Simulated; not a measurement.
## Geometry relaxation, with input and output: GeCl3

GeCl3, multiplicity 2, computed with B3LYP/def2-SVP, UKS.

Figures and captions count atoms from 1; the log counts them from 0 in places.

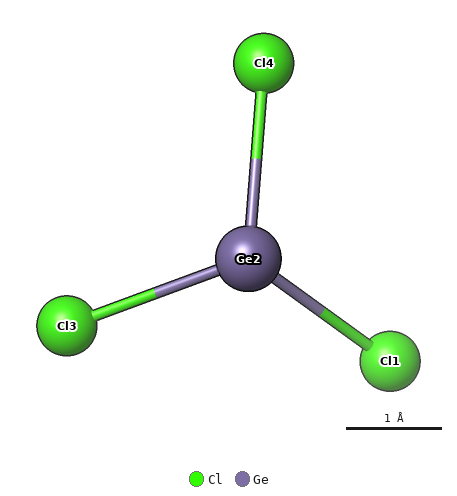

The input geometry (ball-and-stick view, seen on its broad side; atoms are numbered from 1 in the order of the input). Sticks mark near contacts.

The input:
```yaml
crystal:
  periodic: [false, false, false]
  atoms:
    - {symbol: Cl, position_ang: [-0.989190, -0.081580, 1.868640]}
    - {symbol: Ge, position_ang: [0.000090, -0.000040, 0.000100]}
    - {symbol: Cl, position_ang: [1.631480, -1.347370, 0.005960]}
    - {symbol: Cl, position_ang: [0.709020, 1.964660, -0.337480]}
basis:
  gaussian:
    orbitals: def2-SVP
magnetization:
  spin_polarized: true
  initial_magnetization: 1
hamiltonian:
  xc: {name: B3LYP}
relax: {}
```

Launched with:
```bash
dft run molecule.yaml --threads 1 --pin off --max-ram 3480MiB --events-out events.jsonl --progress --plain --runs-dir runs
```

What the program printed:
```
The last accepted step is kept in runs//last_step.txt (removed where the run ends without a failure and the disk answers)
Functional definition: B3LYP
  name "B3LYP"
  parameter a0 = 0.2
  parameter ax = 0.72
  parameter ac = 0.81
  exchange = (1 - a0 - ax)*slater_x + ax*b88_x + a0*exact_x
  correlation = (1 - ac)*vwn_rpa_c + ac*lyp_c
844 factors; integrals over basis functions are off by at most 3.6e-4 eV
mean field evaluation 1: about -94071.0083 eV, gradient 1.6e1 eV
mean field evaluation 2: about -94069.9521 eV, gradient 2.3e1 eV
mean field evaluation 4: about -94072.0205 eV, gradient 2.9e-1 eV
mean field evaluation 8: about -94072.0302 eV, gradient 3.2e-2 eV
mean field evaluation 16: about -94072.0302 eV, gradient 7.2e-6 eV
mean field -94072.03024510 eV, -3457.0833471952 hartree, gradient 7.3e-6 eV, S^2 0.752133; 0 other end points of the search recorded, 0 dependent functions left out
the calculation of the forces begins
reference -94072.03045547 eV, -3457.0833549261 hartree; 42, 41 occupied and 44, 45 virtual orbitals, 844 factors
relax step   1: F+E_penalty+E_count = -94072.03024510 eV  Δ(F+E_penalty+E_count) = +0.000e0 eV  max|allowed force component| = 1.152e0 eV/Å  Δτ_max = 0.0000 Å  (28 SCF iters, accepted)
these checks for a lower state are left out or cut short: starts, cluster_reference, orbital_swaps, neighbouring_geometries, increment
844 factors; integrals over basis functions are off by at most 3.5e-4 eV
mean field -94072.15890739 eV, -3457.0880754471 hartree, gradient 2.7e-5 eV, S^2 0.752791; 0 other end points of the search recorded, 0 dependent functions left out
the calculation of the forces begins
reference -94072.15912046 eV, -3457.0880832771 hartree; 42, 41 occupied and 44, 45 virtual orbitals, 844 factors
relax step   2: F+E_penalty+E_count = -94072.15890739 eV  Δ(F+E_penalty+E_count) = -1.287e-1 eV  max|allowed force component| = 1.388e-1 eV/Å  Δτ_max = 0.0513 Å  (30 SCF iters, accepted)
these checks for a lower state are left out or cut short: starts, cluster_reference, orbital_swaps, neighbouring_geometries, increment
844 factors; integrals over basis functions are off by at most 3.5e-4 eV
mean field -94072.16115773 eV, -3457.0881581456 hartree, gradient 5.7e-5 eV, S^2 0.752900; 0 other end points of the search recorded, 0 dependent functions left out
the calculation of the forces begins
reference -94072.16137117 eV, -3457.0881659895 hartree; 42, 41 occupied and 44, 45 virtual orbitals, 844 factors
relax step   3: F+E_penalty+E_count = -94072.16115773 eV  Δ(F+E_penalty+E_count) = -2.250e-3 eV  max|allowed force component| = 1.767e-2 eV/Å  Δτ_max = 0.0085 Å  (29 SCF iters, accepted)
these checks for a lower state are left out or cut short: starts, cluster_reference, orbital_swaps, neighbouring_geometries, increment
844 factors; integrals over basis functions are off by at most 3.5e-4 eV
mean field evaluation 32: about -94072.1612 eV, gradient 3.3e-5 eV
mean field -94072.16119578 eV, -3457.0881595439 hartree, gradient 4.8e-5 eV, S^2 0.752917; 0 other end points of the search recorded, 0 dependent functions left out
the calculation of the forces begins
reference -94072.16140928 eV, -3457.0881673898 hartree; 42, 41 occupied and 44, 45 virtual orbitals, 844 factors
relax step   4: F+E_penalty+E_count = -94072.16119578 eV  Δ(F+E_penalty+E_count) = -3.805e-5 eV  max|allowed force component| = 2.738e-4 eV/Å  Δτ_max = 0.0013 Å  (23 SCF iters, accepted)
```

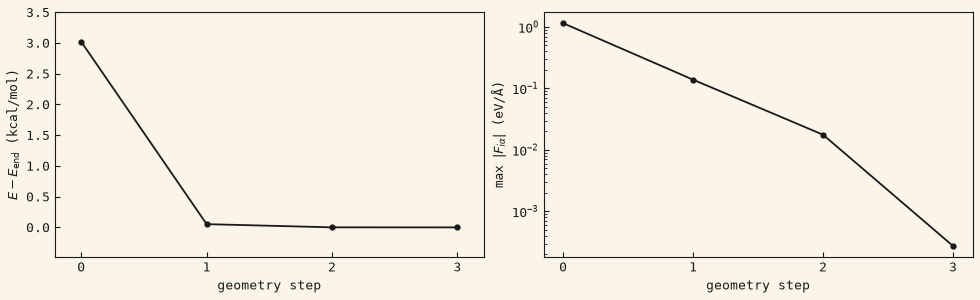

Progress of the relaxation, step by step (the first geometry is step 0 here and step 1 in the log).

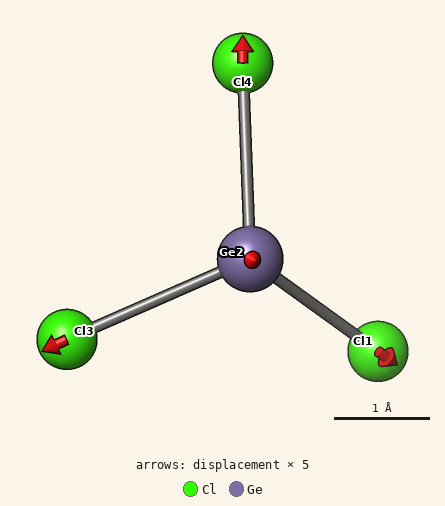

The starting structure with the displacements as red arrows, magnified 5 times (ball-and-stick view, seen at a tilt). The two geometries are laid on each other by the best rigid fit. The largest moves after the best rigid fit, 0.061 Å, are those of Cl1, Cl3 and Cl4. Largest moves by element: Cl 0.061 Å, Ge 0.038 Å. Among the contacts that change: Cl1–Ge2 2.116 → 2.189 Å. Over 3 geometry steps the energy falls by 3.02 kcal/mol. Largest force component: 1.2 eV/Å at the start, 0.00027 eV/Å at the end. (Atoms are counted from 1 in the order of the input.)

```
844 factors; integrals over basis functions are off by at most 3.5e-4 eV
mean field -94072.16119578 eV, -3457.0881595439 hartree, gradient 4.8e-5 eV, S^2 0.752917; 1 other end points of the search recorded, 0 dependent functions left out
the calculation of the forces begins
reference -94072.16140928 eV, -3457.0881673898 hartree; 42, 41 occupied and 44, 45 virtual orbitals, 844 factors
Total energy: -94072.16140928 eV, -3457.0881673898 hartree
Atom 0 at    -1.023901    -0.086183     1.918430 Å, force    -0.000116    -0.000006     0.000259 eV/Å
Atom 1 at    -0.024489    -0.009746    -0.027893 Å, force    -0.000226    -0.000090    -0.000243 eV/Å
Atom 2 at     1.674849    -1.389670     0.000246 Å, force     0.000233    -0.000178     0.000016 eV/Å
Atom 3 at     0.724941     2.021269    -0.353563 Å, force     0.000109     0.000274    -0.000031 eV/Å
Dipole moment:    -0.162024    -0.064245    -0.184360 e Å
```

Trajectory as extended XYZ (Å, eV, eV/Å), 4 frames, from step=1 to step=4:
```
4
Properties=species:S:1:pos:R:3:forces:R:3 step=1 energy=-94072.03025
Cl   -0.9892   -0.0816    1.8686   -0.5454  -0.0362   1.1165
Ge    0.0001    0.0000    0.0001   -0.8693  -0.3451  -0.9889
Cl    1.6315   -1.3474    0.0060    0.9748  -0.7706   0.0360
Cl    0.7090    1.9647   -0.3375    0.4399   1.1519  -0.1637
4
Properties=species:S:1:pos:R:3:forces:R:3 step=2 energy=-94072.15891
Cl   -1.0173   -0.0851    1.9112   -0.0695  -0.0056   0.1327
Ge   -0.0230   -0.0091   -0.0262   -0.0969  -0.0385  -0.1105
Cl    1.6685   -1.3824    0.0022    0.1157  -0.0948   0.0010
Cl    0.7231    2.0124   -0.3500    0.0506   0.1388  -0.0232
4
Properties=species:S:1:pos:R:3:forces:R:3 step=3 energy=-94072.16116
Cl   -1.0230   -0.0860    1.9175   -0.0090  -0.0008   0.0167
Ge   -0.0244   -0.0097   -0.0278   -0.0118  -0.0047  -0.0134
Cl    1.6740   -1.3887    0.0005    0.0146  -0.0122  -0.0001
Cl    0.7247    2.0201   -0.3530    0.0062   0.0177  -0.0032
4
Properties=species:S:1:pos:R:3:forces:R:3 step=4 energy=-94072.16120
Cl   -1.0239   -0.0862    1.9184   -0.0001   0.0000   0.0003
Ge   -0.0245   -0.0097   -0.0279   -0.0002  -0.0001  -0.0002
Cl    1.6748   -1.3897    0.0002    0.0002  -0.0002   0.0000
Cl    0.7249    2.0213   -0.3536    0.0001   0.0003   0.0000
```

Results in brief:

| quantity | value |
| --- | --- |
| outcome | converged |
| total energy | −3457.088167 hartree |
| basis functions | 86 |
| largest force | 0.000 eV/Å |
| ⟨S²⟩ | 0.753 |
| SCF solution under orbital rotations | stable |
| dipole moment | 1.22 D |
| hardware | 1 thread of Intel Xeon @ 2.50GHz (Skylake/Cascade Lake), 32 GiB of memory available, shared host |
| wall time | 31 s |
| peak memory | 0.3 GiB |
